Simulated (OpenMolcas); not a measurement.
# Ni³⁺ with 6 ligands (fluoride): CASSCF and CASPT2 levels and susceptibility

Which state of Ni³⁺ lies lowest among these ligands, how large is the field, and what χT follows?

The numbers are computed with OpenMolcas 26.06 (state-averaged CASSCF and CASPT2, spin-orbit coupling by RASSI with atomic mean-field integrals), except any that are marked as measured or tabulated.

## Step 1: What is computed

```
Species                           : Ni³⁺ (nickel, Z = 28, 25 electrons)
Basis                             : ANO-RCC-VDZP [5s4p2d1f], 118 functions with the ligands
Scalar Hamiltonian                : DKH2, point nucleus
Inactive shells                   : 1s 2s 2p 3s 3p of the metal, and all ligand shells
Active space                      : 7 electrons in 5 orbitals (3d)
Some configurations of this space : 3d7
Orbitals                          : optimised for each spin and parity, averaged over all roots
```

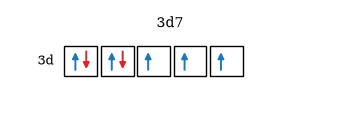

Occupation of the outer shells (arrows by Hund's rule).

Ni³⁺ is taken with 6 ligands (fluoride) in tetragonal octahedron coordination (D4h) at 1.98 Å, the axial distance 1.841 Å. A charge of +0.5 e stands 3.2 Å behind each ligand. Ligand basis ANO-RCC-VDZP. The distances are assumed, not relaxed.

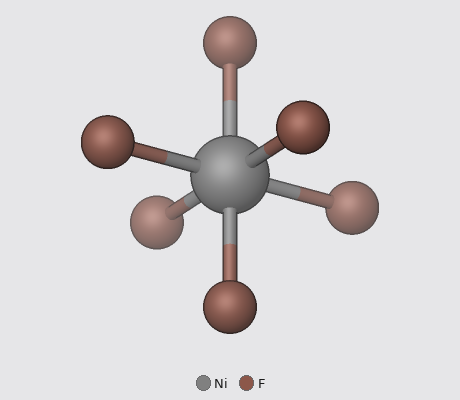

The cluster treated with basis functions (nickel grey, fluorine brown); what lies farther out is not drawn.

```xyz
7

Ni    0.0000    0.0000    0.0000
F     1.9800    0.0000    0.0000
F     0.0000    1.9800    0.0000
F    -1.9800    0.0000    0.0000
F     0.0000   -1.9800    0.0000
F     0.0000    0.0000    1.8414
F     0.0000    0.0000   -1.8414
```

Each step is its own input file, run in one work folder so that later steps find the files of earlier ones. Labels, J, g values, rates, χT and fits are worked out afterwards by a script from the matrices that RASSI stores. The input lists half of the charges; inversion (Group=XYZ) makes the rest.

## Step 2: GATEWAY and SEWARD: basis and integrals

Contents of a.inp:

```
&GATEWAY
Coord
7

Ni 0.0 0.0 0.0
F 1.980000 0.000000 0.000000
F 0.000000 1.980000 0.000000
F -1.980000 0.000000 0.000000
F 0.000000 -1.980000 0.000000
F 0.000000 0.000000 1.841400
F 0.000000 0.000000 -1.841400
Basis=Ni.ANO-RCC-VDZP,F.ANO-RCC-VDZP
Group=XYZ
NoMove
AngMom=0.0 0.0 0.0
AMFI
RICD
XField
3 Angstrom 0
5.180000 0.000000 0.000000 0.500000
0.000000 5.180000 0.000000 0.500000
0.000000 0.000000 5.041400 0.500000
&SEWARD
```

The run is started by

```
$ OMP_NUM_THREADS=1 MOLCAS_MEM=2457 MOLCAS_PROJECT=a pymolcas a.inp > a.log
```

What it wrote:

```text
Basis set label: NI.ANO-RCC...5S4P2D1F.

      Electronic valence basis set:
      ------------------
      Associated Effective Charge  28.000000 au
      Associated Actual Charge     28.000000 au
      Nuclear Model: Point charge

      Shell  nPrim  nBasis  Cartesian Spherical Contaminant
         s      21       5        X
         p      15       4        X
         d      10       2                 X
         f       6       1                 X
                  Relativistic Douglas-Kroll-Hess integrals:
                    - DKH order of Hamiltonian: 2
                    - DKH order of Properties : 0
                  Atomic mean-field integrals
```

## Step 3: Reference wave functions, quartets of even parity, 10 roots

Contents of a.inp:

```
&RASSCF
FileOrb=start.orb
Symmetry=1
Spin=4
nActEl=7 0 0
Inactive=18 21
Ras2=5 0
CIRoot=10 10 1
SDav=10
CIMx=300
Iter=150 100
PrWF=0.3
OrbListing=Nothing
MaxOrb=0
LevShft=1.0
>>> COPY $Project.JobIph JOB001
```

The run is started by

```
$ OMP_NUM_THREADS=1 MOLCAS_MEM=2457 MOLCAS_PROJECT=a pymolcas a.inp > a.log
```

start.orb holds start orbitals that the driver prepared beforehand, or those of the step before.

What it wrote, cut to the lines that bear on the results:

```text
[...]
      Number of active orbitals                  5
[...]
      Spin quantum number                      1.5
[...]
      Active orbitals                            5   0
[...]
      Number of CSFs                            10
      Number of root(s) required                10
[...]
      Convergence after 14 iterations
[...]
      Natural orbitals and occupation numbers for root  1
      sym 1:   1.902978   1.097022   1.000000   1.902978   1.097022
      Natural orbitals and occupation numbers for root  2
      sym 1:   1.902978   1.902978   1.097022   1.097022   1.000000
      Natural orbitals and occupation numbers for root  3
      sym 1:   1.130288   1.869712   1.000000   1.869712   1.130288
::    RASSCF root number  1 Total energy:  -2117.19037987
::    RASSCF root number  2 Total energy:  -2117.19037987
::    RASSCF root number  3 Total energy:  -2117.18774783
[...]
::    RASSCF root number  7 Total energy:  -2117.10963065
::    RASSCF root number  8 Total energy:  -2117.08126863
::    RASSCF root number  9 Total energy:  -2117.06409455
::    RASSCF root number 10 Total energy:  -2117.06409455
```

## Step 4: CASSCF: doublets of even parity, 40 roots

Contents of a.inp:

```
&RASSCF
FileOrb=start.orb
Symmetry=1
Spin=2
nActEl=7 0 0
Inactive=18 21
Ras2=5 0
CIRoot=40 40 1
SDav=40
CIMx=300
Iter=150 100
PrWF=0.3
OrbListing=Nothing
MaxOrb=0
LevShft=1.0
>>> COPY $Project.JobIph JOB002
```

What it wrote, cut to the lines that bear on the results:

```text
[...]
      Number of active orbitals                  5
[...]
      Spin quantum number                      0.5
[...]
      Active orbitals                            5   0
[...]
      Number of CSFs                            40
      Number of root(s) required                40
[...]
      Convergence after 12 iterations
[...]
      Natural orbitals and occupation numbers for root  1
      sym 1:   0.101788   1.949489   1.969916   1.969916   1.008892
      Natural orbitals and occupation numbers for root  2
      sym 1:   0.152641   1.973788   1.930586   1.930586   1.012400
      Natural orbitals and occupation numbers for root  3
      sym 1:   1.843336   1.049046   1.937063   1.937063   0.233493
::    RASSCF root number  1 Total energy:  -2117.13544362
::    RASSCF root number  2 Total energy:  -2117.11827385
::    RASSCF root number  3 Total energy:  -2117.10616138
[...]
::    RASSCF root number 27 Total energy:  -2117.00464245
::    RASSCF root number 28 Total energy:  -2117.00319651
::    RASSCF root number 29 Total energy:  -2116.96487016
::    RASSCF root number 30 Total energy:  -2116.96487016
```

## Step 5: State interaction with spin-orbit coupling

Contents of a.inp:

```
&RASSI
NrOfJobIphs=2 10 40
1 2 3 4 5 6 7 8 9 10
1 2 3 4 5 6 7 8 9 10 11 12 13 14 15 16 17 18 19 20 21 22 23 24 25 26 27
28 29 30 31 32 33 34 35 36 37 38 39 40
IphNames
JOB001
JOB002
EJob
SpinOrbit
DIPRint=1.0
SOCoupling=1000.0
Subsets=2
Property=9
'ANGMOM' 1 'ANGMOM' 2 'ANGMOM' 3 'MLTPL  1' 1 'MLTPL  1' 2 'MLTPL  1' 3
'AMFI' 1 'AMFI' 2 'AMFI' 3
SOProperty=3
'ANGMOM' 1 'ANGMOM' 2 'ANGMOM' 3
```

What it wrote:

```text
SPIN-FREE ENERGIES:
  (Shifted by EMIN (a.u.) =      -2117.1903798742)

 SF State       Relative EMIN(au)   Rel lowest level(eV)    D:o, cm**(-1)

     1             0.0000000000        0.0000000000              0.0000
     2             0.0000000000        0.0000000000              0.0000
     3             0.0026320464        0.0716216301            577.6674
     4             0.0339001617        0.9224703938           7440.2255
     5             0.0339001617        0.9224703938           7440.2255
     6             0.0438827991        1.1941117949           9631.1611
    11             0.0549362498        1.4948915112          12057.1132
    12             0.0721060274        1.9621049635          15825.4438
     7             0.0807492271        2.1972984090          17722.4069
    13             0.0842184904        2.2917018709          18483.8221
    14             0.0935581553        2.5458471003          20533.6416
    15             0.0935581553        2.5458471003          20533.6416
    16             0.1001134267        2.7242251226          21972.3574
    17             0.1001134267        2.7242251226          21972.3574
    18             0.1008189911        2.7434245075          22127.2109
     8             0.1091112452        2.9690682360          23947.1503
    19             0.1186023342        3.2273339261          26030.2036
    20             0.1186023342        3.2273339261          26030.2036
    21             0.1220491647        3.3211269617          26786.6954
    10             0.1262853213        3.4363986563          27716.4243
     9             0.1262853213        3.4363986563          27716.4243
    22             0.1284722564        3.4959081919          28196.4011
    23             0.1421455386        3.8679771541          31197.3397
    24             0.1421455386        3.8679771541          31197.3397
    25             0.1446314983        3.9356235637          31742.9448
    26             0.1497574344        4.0751073905          32867.9577
    27             0.1497574344        4.0751073905          32867.9577
    28             0.1534817700        4.1764517246          33685.3549
    29             0.1600032590        4.3539104803          35116.6563
    30             0.1637689670        4.4563806161          35943.1337
    31             0.1738538649        4.7308046680          38156.5129
    32             0.1783979701        4.8544560688          39153.8287
    33             0.1787568893        4.8642227590          39232.6024
    34             0.1787568893        4.8642227590          39232.6024
    35             0.1851205898        5.0373878712          40629.2732
    36             0.1851205898        5.0373878712          40629.2732
    37             0.1857374262        5.0541728449          40764.6531
    38             0.1871833641        5.0935188195          41081.9998
    39             0.2255097106        6.1364318361          49493.6606
    40             0.2255097106        6.1364318361          49493.6606
Eigenvalues of complex Hamiltonian:
   -----------------------------------
  (Shifted by EMIN (a.u.) =      -2117.1903798742)

 SO State       Relative EMIN(au)   Rel lowest level(eV)    D:o, cm**(-1)

     1            -0.0039112951        0.0000000000              0.0000
     2            -0.0039112951        0.0000000000              0.0000
     3            -0.0019819755        0.0524994609            423.4367
     4            -0.0019819755        0.0524994609            423.4367
     5            -0.0007016758        0.0873381919            704.4300
     6            -0.0007016758        0.0873381919            704.4300
     7             0.0021056332        0.1637289609           1320.5631
     8             0.0021056332        0.1637289609           1320.5631
     9             0.0029567522        0.1868890893           1507.3622
    10             0.0029567522        0.1868890893           1507.3622
    11             0.0034951946        0.2015408511           1625.5366
    12             0.0034951946        0.2015408511           1625.5366
    13             0.0334814236        1.0175077114           8206.7532
    14             0.0334814236        1.0175077114           8206.7532
    15             0.0335805972        1.0202063622           8228.5192
    16             0.0335805972        1.0202063622           8228.5192
    17             0.0339745380        1.0309260394           8314.9793
    18             0.0339745380        1.0309260394           8314.9793
    19             0.0342005871        1.0370771467           8364.5913
    20             0.0342005871        1.0370771467           8364.5913
    21             0.0434119902        1.2877321962          10386.2606
    22             0.0434119902        1.2877321962          10386.2606
    23             0.0440739681        1.3057455316          10531.5480
    24             0.0440739681        1.3057455316          10531.5480
    25             0.0547572803        1.5964532652          12876.2640
    26             0.0547572803        1.5964532652          12876.2640
    27             0.0718257690        2.0609105041          16622.3642
    28             0.0718257690        2.0609105041          16622.3642
    29             0.0807003068        2.3023989818          18570.1001
    30             0.0807003068        2.3023989818          18570.1001
    31             0.0808058075        2.3052698008          18593.2549
    32             0.0808058075        2.3052698008          18593.2549
    33             0.0844854242        2.4053972723          19400.8374
    34             0.0844854242        2.4053972723          19400.8374
    35             0.0926612346        2.6278724055          21195.2203
    36             0.0926612346        2.6278724055          21195.2203
    37             0.0932497176        2.6438858455          21324.3775
    38             0.0932497176        2.6438858455          21324.3775
    39             0.1002523470        2.8344370994          22861.2770
    40             0.1002523470        2.8344370994          22861.2770
    41             0.1006076639        2.8441057625          22939.2600
Weights of the five most important spin-orbit-free states for each spin-orbit state.

 SO State  Total energy (au)           Spin-free states, spin, and weights
 -------------------------------------------------------------------------------------------------------
    1        -0.003911       1 1.5  0.4463    2 1.5  0.4463    3 1.5  0.1022    5 1.5  0.0016    4 1.5  0.0016
    2        -0.003911       1 1.5  0.4463    2 1.5  0.4463    3 1.5  0.1022    5 1.5  0.0016    4 1.5  0.0016
    3        -0.001982       1 1.5  0.4472    2 1.5  0.4472    3 1.5  0.0985    6 1.5  0.0025    5 1.5  0.0015
    4        -0.001982       1 1.5  0.4472    2 1.5  0.4472    3 1.5  0.0985    6 1.5  0.0025    5 1.5  0.0015
    5        -0.000702       2 1.5  0.3528    1 1.5  0.3528    3 1.5  0.2828    6 1.5  0.0039    5 1.5  0.0025
    6        -0.000702       2 1.5  0.3528    1 1.5  0.3528    3 1.5  0.2828    6 1.5  0.0039    5 1.5  0.0025
    7         0.002106       2 1.5  0.4792    1 1.5  0.4792    3 1.5  0.0239    5 1.5  0.0046    4 1.5  0.0046
    8         0.002106       2 1.5  0.4792    1 1.5  0.4792    3 1.5  0.0239    5 1.5  0.0046    4 1.5  0.0046
    9         0.002957       3 1.5  0.7780    1 1.5  0.0987    2 1.5  0.0987    4 1.5  0.0101    5 1.5  0.0101
   10         0.002957       3 1.5  0.7780    1 1.5  0.0987    2 1.5  0.0987    4 1.5  0.0101    5 1.5  0.0101
   11         0.003495       3 1.5  0.6848    1 1.5  0.1551    2 1.5  0.1551    5 1.5  0.0016    4 1.5  0.0016
   12         0.003495       3 1.5  0.6848    1 1.5  0.1551    2 1.5  0.1551    5 1.5  0.0016    4 1.5  0.0016
```

These steps: 16 s of run time, 1 thread of Arm Neoverse V2, shared host.

States without spin-orbit coupling:

```csv
state,degeneracy,E (cm-1),free-ion L (%)
4E,2,0,F (97)
4A2,1,578,F (98)
4E,2,7440,F (99)
4B2,1,9631,F (100)
2B1,1,12057,G (60)
2A1,1,15825,G (62)
4B1,1,17722,F (100)
2B2,1,18484,G (67)
2E,2,20534,G (72)
2E,2,21972,G (84)
2A2,1,22127,G (71)
4A2,1,23947,P (98)
2E,2,26030,P (53)
2A2,1,26787,P (56)
4E,2,27716,P (96)
2A1,1,28196,G (98)
2E,2,31197,H (57)
2B2,1,31743,H (61)
2E,2,32868,H (73)
2A2,1,33685,H (68)
2B1,1,35117,H (63)
2A1,1,35943,H (63)
2B2,1,38157,D (64)
2A2,1,39154,H (56)
```

With spin-orbit coupling:

```json
{"E (cm-1)": "0.0", "Degeneracy": "2", "Label": "E1/2", "2S+1": "4", "g": "2.34 2.34 7.99"}
{"E (cm-1)": "423.4", "Degeneracy": "2", "Label": "E1/2", "2S+1": "4", "g": "0.83 0.83 2.63"}
{"E (cm-1)": "704.4", "Degeneracy": "2", "Label": "E3/2", "2S+1": "4", "g": "1.02 1.02 1.16"}
{"E (cm-1)": "1321", "Degeneracy": "2", "Label": "E3/2", "2S+1": "4", "g": "0.71 0.71 3.16"}
{"E (cm-1)": "1507", "Degeneracy": "2", "Label": "E1/2", "2S+1": "4", "g": "0.97 3.01 3.01"}
{"E (cm-1)": "1626", "Degeneracy": "2", "Label": "E3/2", "2S+1": "4", "g": "0.01 0.01 3.49"}
{"E (cm-1)": "8207", "Degeneracy": "2", "Label": "E1/2", "2S+1": "4", "g": "0.59 3.59 3.59"}
{"E (cm-1)": "8229", "Degeneracy": "2", "Label": "E3/2", "2S+1": "4", "g": "0.16 3.08 3.08"}
{"E (cm-1)": "8315", "Degeneracy": "2", "Label": "E1/2", "2S+1": "4", "g": "3.06 3.09 3.09"}
{"E (cm-1)": "8365", "Degeneracy": "2", "Label": "E3/2", "2S+1": "4", "g": "2.89 2.89 3.32"}
{"E (cm-1)": "10386", "Degeneracy": "2", "Label": "E1/2", "2S+1": "4", "g": "0.01 0.01 6.63"}
{"E (cm-1)": "10532", "Degeneracy": "2", "Label": "E3/2", "2S+1": "4", "g": "2.22 3.54 3.54"}
{"E (cm-1)": "12876", "Degeneracy": "2", "Label": "E3/2", "2S+1": "2", "g": "2.10 2.10 2.66"}
{"E (cm-1)": "16622", "Degeneracy": "2", "Label": "E1/2", "2S+1": "2", "g": "1.89 2.36 2.36"}
{"E (cm-1)": "18570", "Degeneracy": "2", "Label": "E3/2", "2S+1": "4", "g": "1.75 3.62 3.62"}
{"E (cm-1)": "18593", "Degeneracy": "2", "Label": "E1/2", "2S+1": "4", "g": "0.00 0.00 5.32"}
{"E (cm-1)": "19401", "Degeneracy": "2", "Label": "E3/2", "2S+1": "2", "g": "1.27 2.44 2.44"}
{"E (cm-1)": "21195", "Degeneracy": "2", "Label": "E1/2", "2S+1": "2", "g": "0.42 0.42 4.47"}
{"E (cm-1)": "21324", "Degeneracy": "2", "Label": "E3/2", "2S+1": "2", "g": "0.01 0.01 1.56"}
{"E (cm-1)": "22861", "Degeneracy": "2", "Label": "E1/2", "2S+1": "2", "g": "0.43 1.80 1.80"}
{"E (cm-1)": "22939", "Degeneracy": "2", "Label": "E3/2", "2S+1": "2", "g": "0.09 0.09 0.50"}
{"E (cm-1)": "23145", "Degeneracy": "2", "Label": "E1/2", "2S+1": "2", "g": "0.32 0.41 0.41"}
{"E (cm-1)": "24461", "Degeneracy": "2", "Label": "E3/2", "2S+1": "4", "g": "0.06 0.06 5.41"}
{"E (cm-1)": "24637", "Degeneracy": "2", "Label": "E1/2", "2S+1": "4", "g": "1.77 3.82 3.82"}
```

The table of states holds 24 of 37 computed; the rest, higher up, is left out. Principal g values are given for doublets only; a zero marks a field direction without first-order Zeeman splitting.

Powder χT (cm³ K/mol): 2.35 at 2 K, 2.37 at 5 K, 2.39 at 10 K, 2.45 at 20 K, 2.62 at 50 K, 2.89 at 100 K, 3.13 at 150 K, 3.30 at 200 K, 3.42 at 250 K, 3.50 at 300 K.

The orbitals of the open shell are 88 to 98 % metal; the Mulliken charge of the metal is +2.00 e.

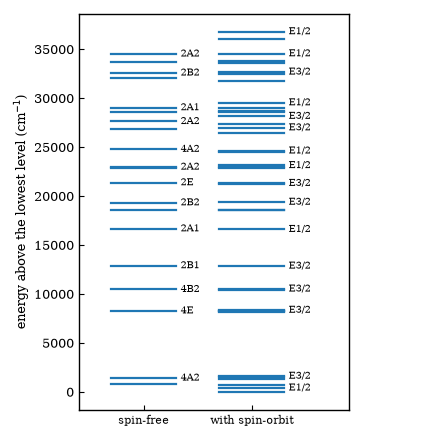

The states in the field without (left) and with (right) spin-orbit coupling.

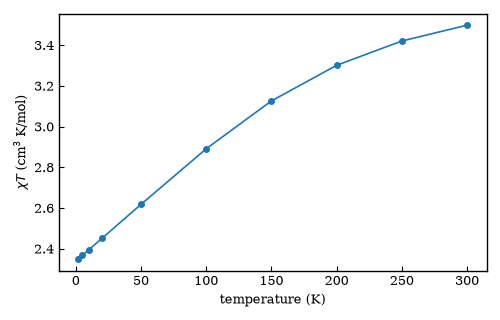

χT against temperature.

(Part 1 of 2 ends here.)
